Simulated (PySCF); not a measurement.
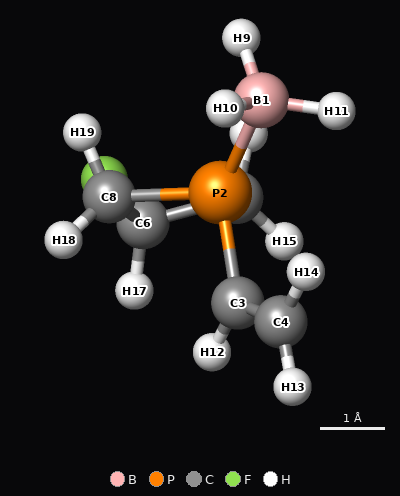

*The input geometry (ball-and-stick view, seen at a tilt; atoms are numbered from 1 in the order of the input).*

**NMR shielding calculation, with input and output: C5H11BFP**

The run: NMR shielding calculation of C5H11BFP. Method and program: GIAO WP04/3-21G NMR shielding, non-relativistic, gas phase (PySCF 2.14.0).

The geometry comes from this level: GFN2-xTB. It belongs to a series of runs on one base structure; here: WP04/3-21G; guess vsap. Figures and captions count atoms from 1; the log counts them from 0 in places.

**The program's output**
```
final grid: 149872 points
cycle   1  E = -668.9788259093  dE =  2.646e-01  |g| = 2.388e+00  |ddm| = 6.638e+00
cycle   2  E = -658.4950551408  dE =  1.048e+01  |g| = 6.622e+00  |ddm| = 1.208e+01
cycle   3  E = -670.3524786635  dE = -1.186e+01  |g| = 1.321e+00  |ddm| = 9.778e+00
cycle   4  E = -670.7094806400  dE = -3.570e-01  |g| = 3.954e-01  |ddm| = 1.756e+00
cycle   5  E = -670.7195672956  dE = -1.009e-02  |g| = 2.500e-01  |ddm| = 4.956e-01
cycle   6  E = -670.7365424845  dE = -1.698e-02  |g| = 4.236e-02  |ddm| = 2.685e-01
cycle   7  E = -670.7368477604  dE = -3.053e-04  |g| = 1.934e-02  |ddm| = 6.783e-02
cycle   8  E = -670.7369549987  dE = -1.072e-04  |g| = 2.619e-03  |ddm| = 3.068e-02
cycle   9  E = -670.7369566817  dE = -1.683e-06  |g| = 8.477e-04  |ddm| = 4.204e-03
cycle  10  E = -670.7369568708  dE = -1.891e-07  |g| = 1.534e-04  |ddm| = 1.218e-03
cycle  11  E = -670.7369568768  dE = -5.968e-09  |g| = 2.069e-05  |ddm| = 2.604e-04
cycle  12  E = -670.7369568769  dE = -1.428e-10  |g| = 5.163e-06  |ddm| = 4.927e-05
converged SCF energy = -670.7369568769

GIAO shielding tensors (ppm)
atom      isotropic    diamagn.    paramagn.     s11        s22        s33       span
  0 B      154.436     192.758     -38.322    148.962    149.646    164.699     15.737
  1 P      453.425     954.174    -500.749    377.309    448.186    534.781    157.472
  2 C       84.296     260.867    -176.572     -7.018     91.204    168.702    175.720
  3 C       79.541     256.910    -177.370    -24.148     81.092    181.678    205.826
  4 C      165.040     255.545     -90.505    143.392    160.600    191.128     47.736
  5 C      119.246     246.515    -127.269     90.044    108.339    159.356     69.312
  6 F      358.821     465.929    -107.108    288.549    390.429    397.485    108.936
  7 C      165.341     254.509     -89.169    143.714    160.907    191.401     47.687
  8 H       32.060      30.972       1.088     27.872     31.430     36.879      9.007
  9 H       32.020      30.709       1.311     28.477     30.200     37.383      8.906
 10 H       31.994      30.788       1.206     28.395     30.274     37.313      8.918
 11 H       27.276      32.337      -5.061     25.035     25.990     30.804      5.769
 12 H       27.052      29.743      -2.692     23.901     26.792     30.462      6.560
 13 H       26.871      30.779      -3.908     23.570     25.136     31.906      8.337
 14 H       30.875      31.953      -1.079     27.146     28.770     36.708      9.562
 15 H       30.512      32.795      -2.283     27.070     29.332     35.134      8.064
 16 H       28.091      30.788      -2.696     23.647     29.087     31.539      7.893
 17 H       30.882      31.781      -0.900     27.151     28.752     36.741      9.590
 18 H       30.512      32.630      -2.118     27.065     29.342     35.130      8.065
```

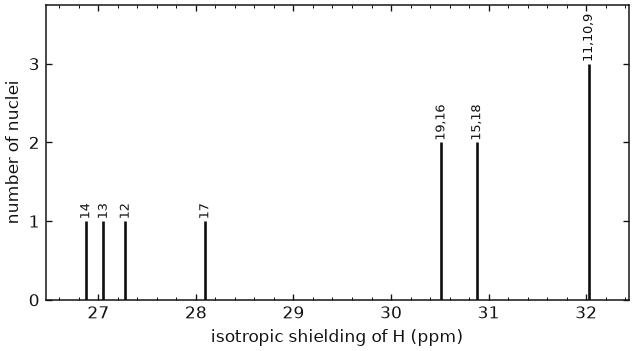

*Isotropic shieldings of the hydrogen nuclei in this fixed geometry, labelled by atom number; shielding grows to the right, so chemical shift grows to the left.*

The least shielded is H14 (26.9 ppm), the most shielded H9 (32.1 ppm).

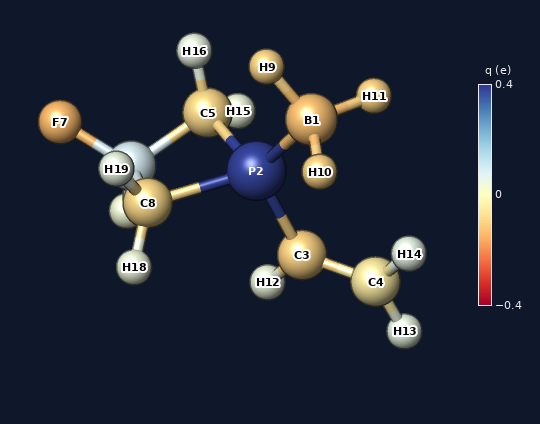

*Hirshfeld charges, as the colour of each atom (ball-and-stick view, seen at a tilt; atoms are numbered from 1 in the order of the input).*

By element: B −0.12, P +0.38, C −0.10 to +0.09, F −0.14 and H −0.09 to +0.06 e.

This output came from the following input.

**Input**
```
{"job": {"kind": "nmr", "xc": "WP04", "basis": "3-21G", "pop": true, "scf": {"guess": "vsap"}}, "charge": 0, "multiplicity": 1}
B      0.245857     2.302003    -0.299342
P      0.051006     0.400039    -0.137227
C      1.497467    -0.694647    -0.162131
C      2.715285    -0.200758    -0.321074
C     -1.189538    -0.586007    -1.126759
C     -1.620651    -1.348268     0.130593
F     -2.984479    -1.480749     0.247470
C     -1.011824    -0.402817     1.171208
H     -0.871111     2.709720    -0.276853
H      0.896826     2.621546     0.644899
H      0.799766     2.465659    -1.340265
H      1.324223    -1.758203    -0.045693
H      3.594565    -0.825137    -0.343149
H      2.865357     0.861040    -0.433027
H     -0.828552    -1.189553    -1.957371
H     -1.991988     0.065077    -1.475212
H     -1.219340    -2.365808     0.179430
H     -0.523691    -0.870528     2.024149
H     -1.758982     0.306644     1.528057
```

The first line tells a small driver script what to run in PySCF; the rest is the geometry in Å.

Launched with:
```bash
OMP_NUM_THREADS=1 python <driver script> task.json out
```

**Key numbers**

| quantity | value |
| --- | --- |
| outcome | converged |
| total energy | −670.736957 hartree |
| HOMO | −9.29 eV |
| LUMO | −2.83 eV |
| dipole moment | 4.64 D |
| isotropic shielding, B | 154.4 ppm |
| isotropic shielding, P | 453.4 ppm |
| isotropic shielding, C | 79.5 to 165.3 ppm |
| isotropic shielding, F | 358.8 ppm |
| isotropic shielding, H | 26.9 to 32.1 ppm |
| hardware | 1 CPU thread, shared host |
| wall time | 13 s |
| peak memory | 0.64 GiB |

**Notes**

Settings chosen away from the usual ones: WP04/3-21G; guess vsap.

Hardware used: one thread of Arm Neoverse V2. The machine was shared with other jobs.
